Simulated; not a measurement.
# How settings change the result for random alloy of the diamond Si-Ge line, x = 0.375 (64 atoms), part 2 of 4

Aim: see how far forces, energy, pressure and gap of random alloy of the diamond Si-Ge line, x = 0.375 (64 atoms) move when the settings change, and what each change costs. A setting counts as converged where the r.m.s. difference of forces stays under 1 % of the r.m.s. force.

Kohn-Sham DFT, PBE, PAW (set soft_2), plane waves.

The cell: 24 Ge and 40 Si. The host structure and its lattice constant were typed by rule, without a check against the phase diagram. Only the Γ point is sampled in the main run, in a cell whose shortest periodic width is 11 Å.

So far. Step 3 (K-mesh 2×2×2): Forces differ from the reference by 10 meV/Å r.m.s., 2.7 % of their size, over a tolerance of 1 %; the energy by -111 meV/atom, the pressure by -0.44 GPa and the gap by +0.011 eV. It took 2.8 min and 8 cycles; the reference's time can't be set against it, since the two runs asked for unlike analyses. This is the tighter run, so the reference isn't converged in this setting (nor is this run shown to be).

## (4) Functional HSE06

HSE06 mixes in a quarter of exact exchange at short range, which counters self-interaction, at a higher cost.

This step: Kohn-Sham DFT, HSE06, PAW (set soft_2), plane waves.

input.yaml reads:

```yaml
crystal:
  lattice:
    - [11.15625, 0.0, 0.0]
    - [0.0, 11.15625, 0.0]
    - [0.0, 0.0, 11.15625]
  atoms:
    [... the 64 atom lines of step 2 ...]
kpoints:
  mp_grid: { grid: [1, 1, 1] }
hamiltonian:
  xc: hse06
scf:
  occupations: { method: fixed }
output:
  forces: true
  stress: true
  populations: intrinsic
  dos:
    method: { smearing: { sigma: 0.08 } }
    de: 0.1
    projected: { site_lists: { Ge: [Ge], Si: [Si] } }
  eigenvalues: true
```

Started as:

```bash
dft run input.yaml --threads 4 --pin off --max-ram 8192MiB --backend cpu --events-out ev --progress --plain --runs-dir out
```

Output:

```text
Warning: output.stress: scf.convergence.dr2_threshold = 1e-7 eV (the SCF's general default) is looser than the 1.6e-9 eV advised for a printed stress (1e-10 eV for each atom of the cell: 64, of which 16 are counted). What an SCF threshold leaves in a stress goes as its square root, and in the free energy as the threshold itself, and one threshold admits the most on a small cell: [...]
Warning: output.stress: scf.exx.energy_threshold = 1e-6 eV is looser than the 1.6e-7 eV advised for a stress under a hybrid functional (1e-8 eV for each atom of the cell: 64, of which 16 are counted). Every SCF of the exchange loop can meet its threshold on dr2 while the loop round them stops early: [...]
exact exchange: scf.exx.singularity resolves to wigner_seitz, which cuts the screened interaction at the faces of the exchange supercell's Wigner-Seitz cell, so that each pair interacts once, at the shortest of its separations (the periodic images that this leaves out come, [...]
[...]
davidson cushion auto → on  (no smearing: the cushion is to keep the highest requested band from converging to the state above it; pin scf.eigensolver.cushion to override)
Crystal: 64 atoms, lattice volume = 1388.528 Å³
Basis set: ecut = 420 eV, 27201 PW (Γ), exchange–correlation on 150×150×150 points (8 copies of the dense FFT grid, shifted against one another)
Bands: 312, of which v1, the nominal top of the filled ones, is band 248 counted from 1 (247 counted from 0)
Symmetry: 1 space group operations
[...]
k-points: 1
[...]
SCF iter   1: F=—  HF=-128502.637078 eV  |F-HF|=—  |Δ(HF+E_count)|=         —  Δρ=1.61e-3  dr2=5.83e-2  ethr=1.77e-3  ⟨swp⟩=16.0  Hψ=1615  notcnv=0
[...]
SCF iter   6: F=—  HF=-128502.657368 eV  |F-HF|=—  |Δ(HF+E_count)|=   2.20e-5  Δρ=5.60e-5  dr2=3.46e-5  ethr=2.83e-8  ⟨swp⟩=5.0  Hψ=916  notcnv=0
SCF iter   7: F=-128502.657379 eV  HF=-128502.657389 eV  |F-HF|=9.51e-6  |Δ(HF+E_count)|=   2.12e-5  Δρ=2.80e-5  dr2=2.26e-5  ethr=6.97e-9  ⟨swp⟩=4.0  Hψ=866  notcnv=0
SCF 1 stopped early in 7 iterations: F = -128502.657379 eV  dr2 = 2.26e-5
[...]
Exchange kernel: α = 0.2500, screened, ω = 0.2079 Å⁻¹, Wigner–Seitz truncation, v(0) = 953.6721 eV·Å³, q-mesh 1×1×1, nearest image of the exchange supercell L = 11.16 Å, pair-density grid 48×48×48, without the augmentation charges, whose exchange is taken in its separable form (sized by the pseudopotential files, [...]
Frozen-core exchange: fock
SCF iter   1: F=—  HF=-128543.900645 eV  |F-HF|=—  |Δ(HF+E_count)|=         —  Δρ=7.90e-3  dr2=3.57e-1  ethr=4.56e-8  ⟨swp⟩=12.0  Hψ=2057  notcnv=0
[...]
SCF iter   7: F=—  HF=-128543.805818 eV  |F-HF|=—  |Δ(HF+E_count)|=   4.81e-3  Δρ=1.62e-4  dr2=1.23e-3  ethr=4.56e-8  ⟨swp⟩=5.0  Hψ=1210  notcnv=0
SCF iter   8: F=-128543.805537 eV  HF=-128543.805557 eV  |F-HF|=2.03e-5  |Δ(HF+E_count)|=   2.61e-4  Δρ=3.30e-5  dr2=4.62e-5  ethr=4.56e-8  ⟨swp⟩=4.0  Hψ=875  notcnv=0
SCF 2 stopped early in 8 iterations: F = -128543.805537 eV  dr2 = 4.62e-5
  Residual-converged pass: ⟨swp⟩=4.0  Hψ=940  notcnv=0  max |occ|·‖R‖ = 6.4e-6 eV (tolerance 6.7e-6 eV)  dr2=4.67e-5  dr2_onsite=2.14e-6  max |Δocc| = 0.0e0
hybrid outer 1: dexx = +2.036e-1 eV, tail = 4.66e-4 eV
[...]
Frozen-core exchange: fock
SCF iter   1: F=—  HF=-128543.808591 eV  |F-HF|=—  |Δ(HF+E_count)|=         —  Δρ=4.61e-5  dr2=3.93e-5  ethr=4.70e-7  ⟨swp⟩=4.0  Hψ=746  notcnv=0
[...]
SCF iter   6: F=—  HF=-128543.808595 eV  |F-HF|=—  |Δ(HF+E_count)|=   1.56e-7  Δρ=1.03e-6  dr2=1.63e-8  ethr=7.75e-12  ⟨swp⟩=6.0  Hψ=1041  notcnv=0  defer=18
SCF iter   7: F=-128543.808595 eV  HF=-128543.808595 eV  |F-HF|=2.92e-9  |Δ(HF+E_count)|=   5.59e-9  Δρ=3.18e-7  dr2=3.99e-9  ethr=3.09e-12  ⟨swp⟩=7.0  Hψ=809  notcnv=0
SCF 3 converged in 7 iterations: F = -128543.808595 eV  dr2 = 3.99e-9
[...]
hybrid outer 2: dexx = +9.937e-6 eV, tail = 7.86e-8 eV, Δε = 3.17e-3 eV (about 5.60e-5 eV left of the loop's levels), ΔF = 5.18e-3 eV/Å (tail 4.08e-4)
hybrid SCF converged: 2 outer / 15 inner (+7 warm-up), last move |dexx| = 9.94e-6 eV, tail = 7.86e-8 eV
Stability not checked: this state was not tested for a lower state beside it, because the functional holds exact exchange (a hybrid, or Hartree-Fock), whose exchange loop this test does not read (fock_operator; see scf.lower_state_search)
Free energy (F): -128543.808596 eV
Frozen-core exchange: fock
[...]
Internal energy: -128543.808596 eV  (E = F + TS)
E sigma→0 (E₀):  -128543.808596 eV
Fermi energy:    6.536983 eV
[...]
Σ components = -128543.808596   (vs F -128543.808596, Δ=0.00e0)
--- Forces (eV/Å), atoms counted from 1 ---
  atom   1  Ge    -0.98061585     0.52122450     0.20454422
  atom   2  Si     0.75353376    -0.43925522     0.69091965
  atom   3  Ge    -0.55818285    -0.15072442    -0.43389215
  atom   4  Ge     0.29499836     0.13890066     0.86519057
[...]
atom  64  Si    -0.24660532     0.11295153    -0.25798111
  max |Σ_I F_I| component: 1.74e-4 eV/Å
--- Stress (GPa, compression-positive) ---
       -1.865190       0.156691      -0.115663
        0.156691      -1.849981       0.189466
       -0.115663       0.189466      -1.855263
  P = ⅓ Tr σ = -1.8568 GPa (-18.568 kbar)
--- Band table (eV) ---
[...]
--- intrinsic populations: 64 sites ---
  site symbol       q [e]
     0     Ge     14.0562
     1     Si      3.9421
     2     Ge     14.0328
[...]
63     Si      3.9869
  spilling = -0.000000 (of n_electrons = 496.000000)
```

Elapsed: 4.7 min, on 4 threads of Arm Neoverse V2, shared host; peak memory 3.6 GiB; 18 min of CPU time.

The program notes that the exchange threshold is loose for the stress and the SCF threshold is loose for the stress.

Forces differ from the reference by 24 meV/Å r.m.s., 6.3 % of their size; the pressure by -1.9 GPa and the gap by +0.63 eV. It took 4.7 min and 22 cycles; the reference's time can't be set against it, since the two runs asked for unlike analyses.

Numbers from this run:

```yaml
free_energy: -128543.8086 eV
free_energy_per_atom: -2008.4970 eV/atom
scf_cycles: 22
pressure: -1.857 GPa
r_m_s_force_component: 0.3854 eV/Å
longest_force: 1.69 eV/Å
fermi_energy: 6.537 eV
spacing_of_highest_filled_and_lowest_empty_level: 1.16 eV
```

Length of the force by element:

| element | coordination | atoms | mean length of the force (eV/Å) | spread | least | most |
| --- | --- | --- | --- | --- | --- | --- |
| Ge | all | 24 | 0.674 | 0.376 | 0.129 | 1.69 |
| Si | all | 40 | 0.553 | 0.223 | 0.0988 | 1.11 |

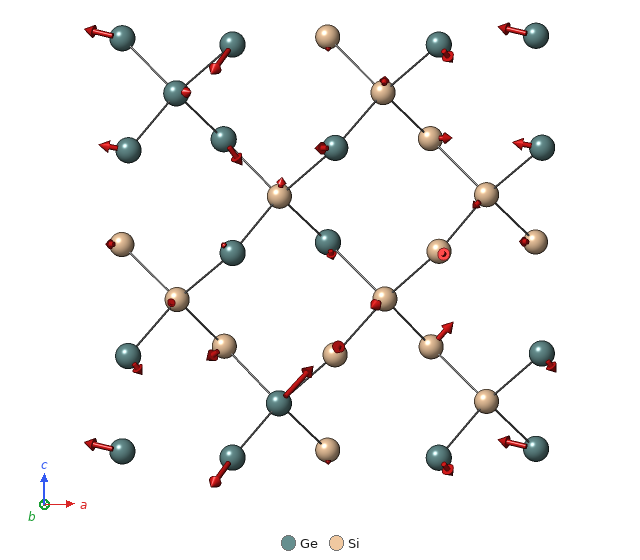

Forces as arrows; the longest in the cell is 1.69 eV/Å. Drawn is a slice 5 Å thick, seen along the normal of the ac plane. Bonds to atoms that aren't drawn are left out.

Intrinsic-atomic-orbital charges by element:

| element | coordination | atoms | mean charge (e) | spread | least | most |
| --- | --- | --- | --- | --- | --- | --- |
| Ge | all | 24 | -0.0481 | 0.0212 | -0.0804 | 0.0139 |
| Si | all | 40 | 0.0289 | 0.0194 | -0.0064 | 0.0786 |

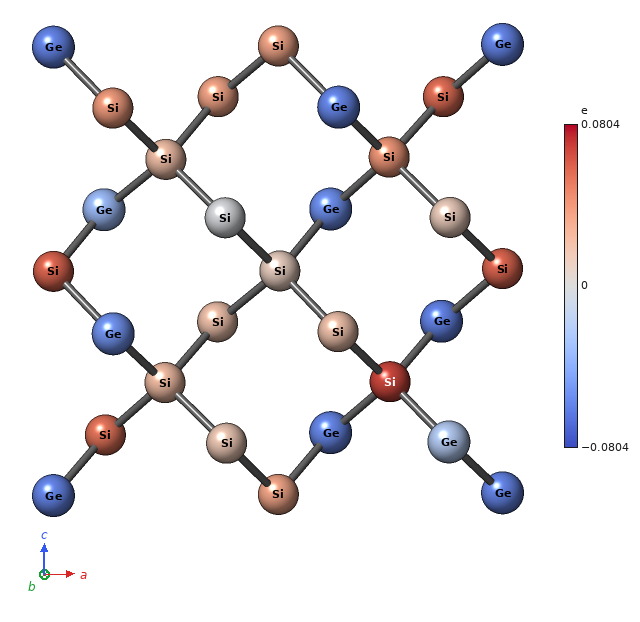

Atoms coloured by intrinsic-atomic-orbital charge. Drawn is a slice 5 Å thick, seen along the normal of the ac plane.

Charge against the make-up of the first shell:

| Si neighbours of Ge | atoms | mean charge (e) |
| --- | --- | --- |
| 0 | 1 | 0.014 |
| 1 | 2 | -0.015 |
| 2 | 4 | -0.032 |
| 3 | 14 | -0.056 |
| 4 | 3 | -0.077 |

Density of states as counts of states in windows of 1 eV (from the Fermi level), total and the larger projections:

| from (eV) | to (eV) | total | Si p | Ge p | Si s | Ge s |
| --- | --- | --- | --- | --- | --- | --- |
| -10 | -9 | 13.0 | 3.1 | 1.8 | 3.1 | 5.0 |
| -9 | -8 | 23.0 | 5.3 | 3.4 | 11.1 | 3.1 |
| -8 | -7 | 8.0 | 3.3 | 2.2 | 1.7 | 0.6 |
| -7 | -6 | 24.0 | 7.9 | 4.8 | 7.5 | 3.6 |
| -6 | -5 | 0.0 | 0.0 | 0.0 | 0.0 | 0.0 |
| -5 | -4 | 52.6 | 28.4 | 17.2 | 4.3 | 2.2 |
| -4 | -3 | 19.4 | 12.0 | 6.7 | 0.4 | 0.1 |
| -3 | -2 | 23.1 | 14.6 | 8.3 | 0.0 | 0.0 |
| -2 | -1 | 40.9 | 24.9 | 15.5 | 0.0 | 0.0 |
| -1 | 0 | 5.6 | 3.2 | 2.2 | 0.0 | 0.0 |
| 0 | 1 | 0.5 | 0.3 | 0.2 | 0.0 | 0.0 |
| 1 | 2 | 31.9 | 11.4 | 5.8 | 7.1 | 4.6 |
| 2 | 3 | 20.8 | 8.4 | 3.8 | 3.8 | 2.5 |
| 3 | 4 | 24.3 | 8.7 | 5.2 | 3.2 | 1.5 |
| 4 | 5 | 22.1 | 9.8 | 5.3 | 0.1 | 0.1 |

The curve was stored every 0.10 eV, coarse against its broadening of 0.08 eV, so these counts are rough.

With fixed occupations the program's Fermi level is the highest filled level; weight inside the gap is the broadening of levels at its edges.

Between -26 and -10 eV lie 46 more states.

The stored curve holds about 256 of the 496 electrons; the rest, give or take the few that broadening carries across the Fermi level, lie in deeper levels below its range.

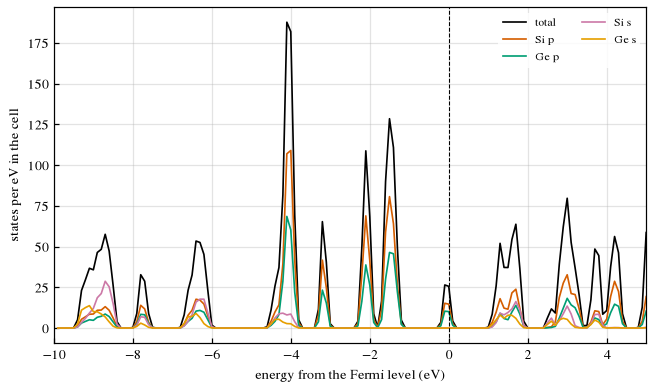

Total and projected density of states, with the broadening of the input.

The levels nearest the highest filled one (over half full), pooled over k-points and spins:

| level less the highest filled one (eV) | occupation |
| --- | --- |
| -1.34 | 2 |
| -1.33 | 2 |
| -1.32 | 2 |
| -0.0766 | 2 |
| -0.0702 | 2 |
| 0 | 2 |
| 1.16 | 0 |
| 1.27 | 0 |
| 1.30 | 0 |
| 1.31 | 0 |
| 1.33 | 0 |
| 1.40 | 0 |

## (5) JTH PAW set (1080 eV)

The potentials are swapped, which tests an error that a higher cutoff doesn't remove. Both sets freeze the same number of core electrons. Besides, the cutoff goes from 420 to 1080 eV.

This step: Kohn-Sham DFT, PBE, PAW (jth set), plane waves.

input.yaml, the sections that differ from step 4:

```yaml
hamiltonian:
  xc: pbe
  pseudopotentials: { kind: paw, source: jth }
output:
  forces: true
  stress: true
  populations: true
  dos:
    method: { smearing: { sigma: 0.1 } }
    de: 0.1
    projected: { site_lists: { Ge: [Ge], Si: [Si] } }
  eigenvalues: true
# crystal, kpoints, scf: as in step 4
```

Output:

```text
Warning: <dir> the checks of this Ge dataset prove no rule for summing its radial tables, as where they were carried onto another mesh than they were made on, and Gregory's rule is taken, under which a leading mesh point left out moves its sums only by what lay on the interval it spanned. [...]
Warning: <dir> the checks of this Si dataset prove no rule for summing its radial tables, as where they were carried onto another mesh than they were made on, and Gregory's rule is taken, under which a leading mesh point left out moves its sums only by what lay on the interval it spanned. [...]
[...]
Crystal: 64 atoms, lattice volume = 1388.528 Å³
Basis set: ecut = 1080 eV, 111875 PW (Γ), exchange–correlation on 300×300×300 points (8 copies of the dense FFT grid, shifted against one another)
Bands: 312, of which v1, the nominal top of the filled ones, is band 248 counted from 1 (247 counted from 0)
Symmetry: 1 space group operations
[...]
k-points: 1
[...]
SCF iter   1: F=—  HF=-128460.079625 eV  |F-HF|=—  |Δ(HF+E_count)|=         —  Δρ=4.24e-2  dr2=2.45e1  ethr=3.10e-3  ⟨swp⟩=6.0  Hψ=1506  notcnv=0  defer=55
[...]
SCF iter   9: F=—  HF=-128455.368280 eV  |F-HF|=—  |Δ(HF+E_count)|=   1.37e-6  Δρ=4.15e-6  dr2=2.12e-7  ethr=5.35e-10  ⟨swp⟩=2.0  Hψ=505  notcnv=0  defer=62
SCF iter  10: F=-128455.368280 eV  HF=-128455.368280 eV  |F-HF|=8.56e-8  |Δ(HF+E_count)|=   2.23e-7  Δρ=1.29e-6  dr2=1.90e-8  ethr=2.02e-11  ⟨swp⟩=28.0  Hψ=3357  notcnv=0
SCF 1 converged in 10 iterations: F = -128455.368280 eV  dr2 = 1.90e-8
[...]
SCF converged after 10 iterations
Free energy (F): -128455.368280 eV
[...]
Internal energy: -128455.368280 eV  (E = F + TS)
E sigma→0 (E₀):  -128455.368280 eV
Fermi energy:    7.700693 eV
[...]
Σ components = -128455.368280   (vs F -128455.368280, Δ=0.00e0)
--- Forces (eV/Å), atoms counted from 1 ---
  atom   1  Ge    -0.96270306     0.52586018     0.23378252
  atom   2  Si     0.73758123    -0.43942865     0.67650424
  atom   3  Ge    -0.52494703    -0.22238449    -0.41048158
  atom   4  Ge     0.31605553     0.17425099     0.84464457
[...]
atom  64  Si    -0.27077199     0.14572697    -0.26759777
  max |Σ_I F_I| component: 5.77e-6 eV/Å
--- Stress (GPa, compression-positive) ---
        0.075072       0.155926      -0.113677
        0.155926       0.087425       0.188860
       -0.113677       0.188860       0.082697
  P = ⅓ Tr σ = 0.0817 GPa (0.817 kbar)
--- Band table (eV) ---
[...]
--- Löwdin populations: 64 sites ---
  site symbol       q [e]
     0     Ge     14.0816
     1     Si      3.8635
     2     Ge     14.0414
[...]
63     Si      3.9425
  spilling = 0.003517 (of n_electrons = 496.000000)
```

The job ended after 72 s (4 threads; peak memory 7.1 GiB; 4.7 min of CPU time).

Notices of the run: radial quadrature taken.

Keys that differ from the reference: hamiltonian.pseudopotentials.kind = "paw" and hamiltonian.pseudopotentials.source = "jth".

Forces differ from the reference by 5.1 meV/Å r.m.s., 1.3 % of their size; the gap by +0.0073 eV. It took 72 s and 10 cycles; the reference's time can't be set against it, since the two runs asked for unlike analyses.

(Part 2 of 4 ends here.)

[Logs are printed without paths, hosts, clocks, repeated set-up lines and the standing remarks that a program may print on its own settings, such as how far it seeks lower states.]

[Hosts, paths, dates, database ids (printed as entryN), source tags and the programs' standing remarks are cut or masked in the printed files.]
